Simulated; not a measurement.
# YAlC$_{6}$N$_{6}$: single-point calculation

System: YAlC$_{6}$N$_{6}$ (14 atoms in the cell).
Method: DFT, PBE, plane waves, PAW, Ueff = 8 eV on Y d, no spin polarisation.

The structure was made by a generator, so it may or may not be a known phase. Figures and captions count atoms from 1; the log counts them from 0 in places.

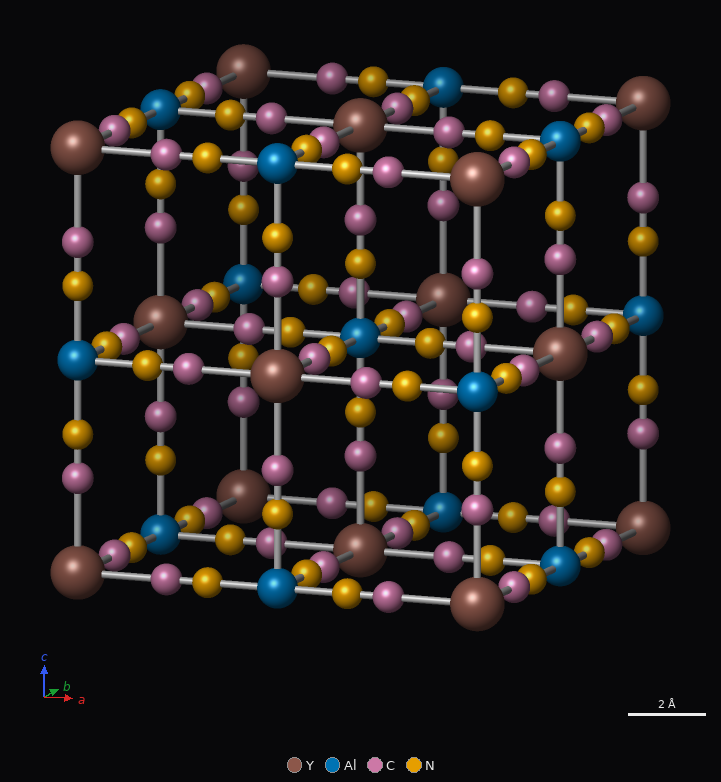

Figure 1. The structure (ball-and-stick view of the cell 4 times as large as that of the calculation, set on its symmetry axes, seen slightly off an axis). An atom can appear more than once, as a periodic image.

### Input file
```yaml
crystal:
  lattice:
    - [0.0, 5.6542686029, 5.6542686029]
    - [5.6542686029, 0.0, 5.6542686029]
    - [5.6542686029, 5.6542686029, 0.0]
  atoms:
    - { symbol: "Y", position: [0.0, 0.0, 0.0] }
    - { symbol: Al, position: [0.5, 0.5, 0.5] }
    - { symbol: C, position: [0.777824962, 0.222175038, 0.222175038] }
    - { symbol: C, position: [0.222175038, 0.777824962, 0.222175038] }
    - { symbol: C, position: [0.222175038, 0.222175038, 0.777824962] }
    - { symbol: C, position: [0.222175038, 0.777824962, 0.777824962] }
    - { symbol: C, position: [0.777824962, 0.222175038, 0.777824962] }
    - { symbol: C, position: [0.777824962, 0.777824962, 0.222175038] }
    - { symbol: "N", position: [0.6748498973, 0.3251501027, 0.3251501027] }
    - { symbol: "N", position: [0.3251501027, 0.6748498973, 0.3251501027] }
    - { symbol: "N", position: [0.3251501027, 0.3251501027, 0.6748498973] }
    - { symbol: "N", position: [0.3251501027, 0.6748498973, 0.6748498973] }
    - { symbol: "N", position: [0.6748498973, 0.3251501027, 0.6748498973] }
    - { symbol: "N", position: [0.6748498973, 0.6748498973, 0.3251501027] }
basis:
  ecutwfc: 420
kpoints:
  mp_grid: { grid: [4, 4, 4] }
hamiltonian:
  xc: pbe
  hubbard: { sites: [{ species: "Y", l: d, u_eff: 8.0 }], double_counting: fll }
scf:
  occupations: { method: gaussian, width: 0.05 }
output:
  forces: true
  eigenvalues: true
  stress: true
```

Run as:
```bash
dft run input.yaml --threads 1 --pin off --max-ram 2560MiB --backend cpu --events-out ev --progress --plain --runs-dir out
```

### Output
```
Y: projections on atomic orbitals take those of the free atom [Ar 3d10] 4s2 4p6 4d1 5s2, of charge +0.00 (hamiltonian.pseudopotentials.projection_atoms); the dataset's partial waves leave at most 3.7e-6 of an orbital's norm unspanned inside its sphere
Al: projections on atomic orbitals take those of the free atom [Ne] 3s2 3p1, of charge +0.00 (hamiltonian.pseudopotentials.projection_atoms); the dataset's partial waves leave at most 3.3e-8 of an orbital's norm unspanned inside its sphere
C: projections on atomic orbitals take those of the free atom [He] 2s2 2p2, of charge +0.00 (hamiltonian.pseudopotentials.projection_atoms); the dataset's partial waves leave at most 3.7e-9 of an orbital's norm unspanned inside its sphere
N: projections on atomic orbitals take those of the free atom [He] 2s2 2p3, of charge +0.00 (hamiltonian.pseudopotentials.projection_atoms); the dataset's partial waves leave at most 9.3e-9 of an orbital's norm unspanned inside its sphere
Engine: dft, x86_64-unknown-linux-gnu
Pseudopotentials: kind: paw
Pseudopotential: Y, paw, valence charge 11, recommended cutoff 420 eV (normal), Y.paw
Pseudopotential: Al, paw, valence charge 3, recommended cutoff 420 eV (normal), Al.paw
Pseudopotential: C, paw, valence charge 4, recommended cutoff 420 eV (normal), C.paw
Pseudopotential: N, paw, valence charge 5, recommended cutoff 420 eV (normal), N.paw
Functional definition: PBE
  parameter kappa = 0.804
  parameter beta = 0.06672455060314922
  exchange = pbe_x(kappa = kappa, mu = beta*pi^2/3)
  correlation = pbe_c(beta = beta)
Crystal: 14 atoms, lattice volume = 361.542 Å³
Basis set: ecut = 420 eV, 7119 PW (Γ), exchange–correlation on 108×108×108 points (8 copies of the dense FFT grid, shifted against one another)
Bands: 48, of which v1, the nominal top of the filled ones, is band 34 counted from 1 (33 counted from 0)
Symmetry: 48 space group operations
Space group: Fm-3m (ITA 225), of the structure as read, at distance tolerance 7.1e-5 Å
k-points: 8 of 64
Non-local potential: Y, projectors of the file, l = 0: 3, l = 1: 2, l = 2: 2, l = 3: 1
Non-local potential: Al, projectors of the file, l = 0: 2, l = 1: 2, l = 2: 1
Non-local potential: C, projectors of the file, l = 0: 2, l = 1: 2, l = 2: 1
Non-local potential: N, projectors of the file, l = 0: 2, l = 1: 2, l = 2: 1
PAW form: soft (Blöchl's): semilocal exchange-correlation on the pseudo side does not see the compensation charge
PAW one-centre angular grid: Y, 590 points (default); XC on 64 Gauss nodes
PAW one-centre angular grid: Al, 110 points (default); XC on 64 Gauss nodes
PAW one-centre angular grid: C, 110 points (default); XC on 64 Gauss nodes
PAW one-centre angular grid: N, 110 points (default); XC on 64 Gauss nodes
Initial density: superposition of atomic densities (chi_scale 0.1, normalization cell, long waves of neutral atoms under a Hubbard term (reshape's long-wave potential 0.20 eV rms, cloud 2.61 Å wide))
Initial wavefunctions: pseudopotential atomic-orbital guess
Functional: x = pbe(κ = 0.804, μ = 0.2195149727645171), c = pbe(β = 0.06672455060314922)
SCF iter   1: F=—  HF=-8200.951241 eV  |F-HF|=—  |Δ(HF+E_count)|=         —  Δρ=8.47e-2  dr2=2.33e1  ethr=3.10e-3  ⟨swp⟩=6.8  Hψ=1596  notcnv=0  defer=3
preconditioner: auto → Resta (q_TF=auto, 2.065 Å⁻¹)  ε∞=2.5  [insulator: Δε(μ)=6.093 eV  Ē_g=12.182 eV  σ=0.050 eV  W_gap=1.00  n_scr=58 (ndim 8)  ℏωp=15.1 eV  f_vac=0.300  D(μ)=0.00/eV (n_scr^D=0)  ε∞_Penn≈2.5]
SCF iter   2: F=—  HF=-8193.914109 eV  |F-HF|=—  |Δ(HF+E_count)|=    7.04e0  Δρ=3.45e-2  dr2=3.40e0  ethr=3.10e-3  ⟨swp⟩=3.0  Hψ=782  notcnv=0  defer=65
SCF iter   3: F=—  HF=-8193.265035 eV  |F-HF|=—  |Δ(HF+E_count)|=   6.49e-1  Δρ=2.08e-2  dr2=2.00e0  ethr=3.10e-3  ⟨swp⟩=2.0  Hψ=735  notcnv=0  defer=65
SCF iter   4: F=—  HF=-8192.958895 eV  |F-HF|=—  |Δ(HF+E_count)|=   3.06e-1  Δρ=6.33e-3  dr2=2.07e-1  ethr=2.94e-3  ⟨swp⟩=2.8  Hψ=579  notcnv=0  defer=65
SCF iter   5: F=—  HF=-8192.924552 eV  |F-HF|=—  |Δ(HF+E_count)|=   3.43e-2  Δρ=1.17e-3  dr2=1.25e-2  ethr=3.04e-4  ⟨swp⟩=2.8  Hψ=678  notcnv=0  defer=65
SCF iter   6: F=—  HF=-8192.922301 eV  |F-HF|=—  |Δ(HF+E_count)|=   2.25e-3  Δρ=4.15e-4  dr2=7.49e-4  ethr=1.83e-5  ⟨swp⟩=2.1  Hψ=499  notcnv=0  defer=65
SCF iter   7: F=—  HF=-8192.922010 eV  |F-HF|=—  |Δ(HF+E_count)|=   2.90e-4  Δρ=8.14e-5  dr2=4.53e-5  ethr=1.10e-6  ⟨swp⟩=2.0  Hψ=528  notcnv=0  defer=65
SCF iter   8: F=—  HF=-8192.921843 eV  |F-HF|=—  |Δ(HF+E_count)|=   1.67e-4  Δρ=1.46e-5  dr2=1.37e-6  ethr=6.67e-8  ⟨swp⟩=2.0  Hψ=441  notcnv=0  defer=65
SCF iter   9: F=-8192.921834 eV  HF=-8192.921834 eV  |F-HF|=8.96e-8  |Δ(HF+E_count)|=   9.26e-6  Δρ=3.68e-6  dr2=3.52e-8  ethr=1.47e-10  ⟨swp⟩=15.0  Hψ=2590  notcnv=0
SCF 1 converged in 9 iterations: F = -8192.921834 eV  dr2 = 3.52e-8
  greatest PAW one-centre occupation: 0.994 electrons in one spin orbital (limit 2), on the Y atom at site 0 (counted from 0), in its partial waves of l = 0
```

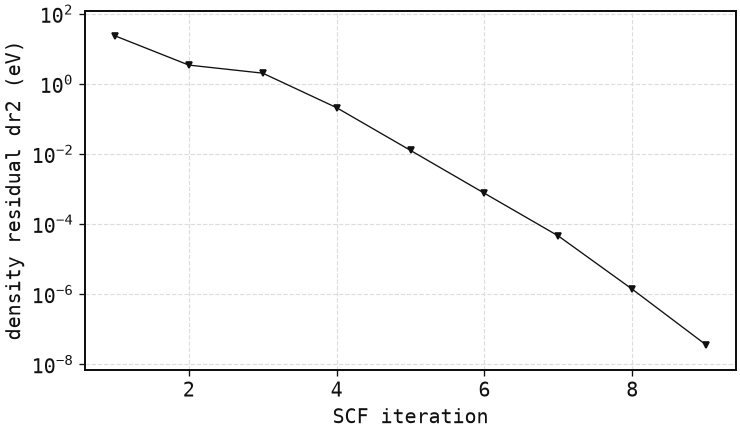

Figure 2. Convergence of the self-consistent field: density residual dr2 against the SCF iteration. The residual falls at every step.

```
SCF converged after 9 iterations
Free energy (F): -8192.921834 eV
Harris-Foulkes:  -8192.921834 eV  (|F-HF|=8.96e-8)
Internal energy: -8192.921834 eV  (E = F + TS)
E sigma→0 (E₀):  -8192.921834 eV
Fermi energy:    -0.444585 eV
--- Per-component energies (eV) ---
  E_band       = -685.524909
  E_kinetic    = 1612.688022
  E_local      = -5608.316675  (includes V_loc(G=0)·N_el)
  E_nonlocal   = 512.959251
  E_hartree    = 2011.739118
  E_xc         = -843.733121
  E_vxc        = -1016.946982  (∫ρ·V_xc dr)
  E_hubbard    = 3.259401  (on-site DFT+U / exact-exchange correction)
  E_vhub       = 2.279717  (the Hubbard potential's part of the band-sum identity)
  E_paw        = -4651.938196  (= ΣΔE_a)
  E_vpaw       = -211.661019  (= ΣTr[D̂ρ^β])
  E_aug_tail   = 0.000630  (compensation charges beyond the density's cutoff)
  E_ewald      = -1229.580263
  E_smearing   = -0.000000  (= −TS)
  E_closure    = -0.000000  (closes the sum)
  Σ components = -8192.921834   (vs F -8192.921834, Δ=0.00e0)
--- Forces (eV/Å), atoms counted from 1 ---
  atom   1  Y     -0.00000000     0.00000000     0.00000000
  atom   2  Al    -0.00000000     0.00000000     0.00000000
  atom   3  C      0.53679381     0.00000000     0.00000000
  atom   4  C     -0.00000000     0.53679381     0.00000000
  atom   5  C      0.00000000    -0.00000000     0.53679381
  atom   6  C     -0.53679381    -0.00000000    -0.00000000
  atom   7  C      0.00000000    -0.53679381     0.00000000
  atom   8  C      0.00000000     0.00000000    -0.53679381
  atom   9  N     -0.11405221    -0.00000000    -0.00000000
  atom  10  N      0.00000000    -0.11405221     0.00000000
  atom  11  N     -0.00000000     0.00000000    -0.11405221
  atom  12  N      0.11405221     0.00000000     0.00000000
  atom  13  N      0.00000000     0.11405221     0.00000000
  atom  14  N      0.00000000     0.00000000     0.11405221
  max |Σ_I F_I| component: 9.60e-17 eV/Å
--- Stress (GPa, compression-positive) ---
        0.832781      -0.000000      -0.000000
       -0.000000       0.832781       0.000000
       -0.000000      -0.000000       0.832781
  P = ⅓ Tr σ = 0.8328 GPa (8.328 kbar)
--- Band table (eV; the first three rows and the last of 8) ---
  k-point 0: bands = ["-43.9137", "-23.8311", "-23.8311", "-23.8311", "-18.2489", "-17.9583", "-17.9583", "-17.9583", "-17.8317", "-17.8317", "-10.0440", "-7.7873", "-7.7873", "-7.7873", "-6.5635", "-6.5635", "-5.6162", "-4.7307", "-4.7307", "-4.7307", "-4.0758", "-4.0758", "-4.0758", "-3.9050", "-3.9050", "-3.9050", "-3.7954", "-3.7954", "-3.7954", "-3.6930", "-3.6930", "-3.4732", "-3.4732", "-3.4732", "2.4301", "2.4301", "2.4301", "3.5833", "3.5833", "3.5833", "4.3472", "4.4320", "4.4320", "4.4320", "5.5601", "5.5601", "5.5601", "5.8864"]
  k-point 1: bands = ["-43.9137", "-23.8311", "-23.8311", "-23.8311", "-18.2424", "-17.9658", "-17.9504", "-17.9504", "-17.8401", "-17.8401", "-10.0145", "-7.8784", "-7.7774", "-7.7774", "-6.5590", "-6.5590", "-5.4879", "-4.7352", "-4.6940", "-4.6940", "-4.2345", "-4.2345", "-4.0759", "-3.9505", "-3.9505", "-3.8712", "-3.8702", "-3.7925", "-3.7925", "-3.6129", "-3.6129", "-3.5138", "-3.4178", "-3.4178", "2.5750", "2.6541", "2.6541", "3.3383", "3.6168", "3.6168", "4.2570", "4.2570", "4.5858", "4.6538", "5.2186", "5.2186", "5.3934", "5.7996"]
  k-point 2: bands = ["-43.9136", "-23.8311", "-23.8311", "-23.8311", "-18.2356", "-17.9736", "-17.9410", "-17.9410", "-17.8501", "-17.8501", "-9.9836", "-7.9657", "-7.7675", "-7.7675", "-6.5548", "-6.5548", "-5.3529", "-4.7472", "-4.6427", "-4.6427", "-4.3639", "-4.3639", "-4.0583", "-4.0023", "-4.0023", "-3.9673", "-3.8279", "-3.7656", "-3.7656", "-3.6133", "-3.6133", "-3.5643", "-3.3437", "-3.3437", "2.9065", "2.9432", "3.1519", "3.1519", "3.2450", "3.2450", "4.4421", "4.4421", "4.6817", "4.6817", "4.8871", "5.0787", "5.2594", "5.3741"]
  k-point 7: bands = ["-43.9137", "-23.8311", "-23.8311", "-23.8311", "-18.2206", "-17.9589", "-17.9589", "-17.9542", "-17.8518", "-17.8439", "-9.9832", "-7.8481", "-7.7646", "-7.7646", "-6.8822", "-6.5586", "-4.9215", "-4.6978", "-4.6978", "-4.5507", "-4.4008", "-4.4008", "-4.2946", "-4.1038", "-3.9917", "-3.9571", "-3.9571", "-3.7176", "-3.6542", "-3.6277", "-3.6277", "-3.4841", "-3.3530", "-3.3530", "2.7907", "2.7907", "3.5848", "3.7096", "3.7096", "3.8264", "3.9496", "3.9496", "3.9543", "3.9856", "5.0852", "5.0852", "5.6886", "5.6886"]
Occupation matrices written to [file]
```

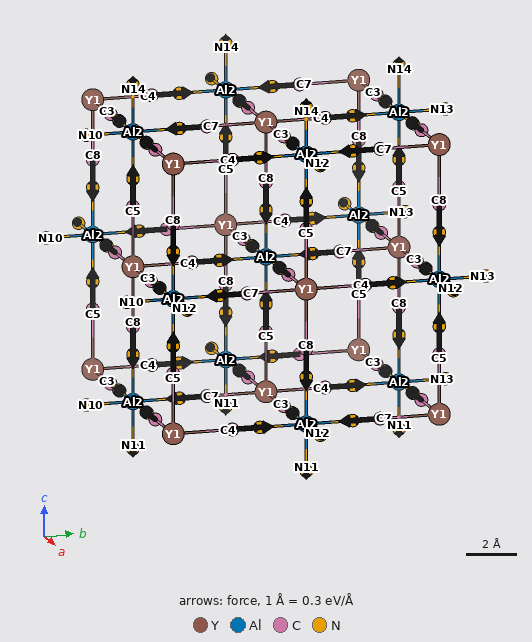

Figure 3. Forces on the atoms as black arrows (ball-and-stick view of the cell 4 times as large as that of the calculation, set on its symmetry axes, seen slightly off an axis; bonded neighbours outside the cell are drawn too; atoms are numbered from 1 in the order of the input). The largest act on all 6 C atoms (0.54 eV/Å). The geometry is not a stationary point of this energy.

### Summary

- outcome: converged
- space group (tolerance 0.01 Å): Fm-3m (225)
- electrons treated: 68
- free energy: −8192.9218 eV
- Fermi energy: −0.445 eV
- gap on the k-point mesh: 5.74 eV
- pressure: 0.83 GPa
- largest force (length of the vector): 0.537 eV/Å
- hardware: 1 thread of Intel Xeon (Granite Rapids), 16 GiB of memory available, shared host
- wall time: 7 s
- peak memory: 0.7 GiB

Settings chosen away from the usual ones: scf.occupations.width set to 0.05 (from 0.02); hamiltonian.hubbard set to {"sites": [{"species": "Y", "l": "d", "u_eff": 8.0}], "double_counting": "fll"}.
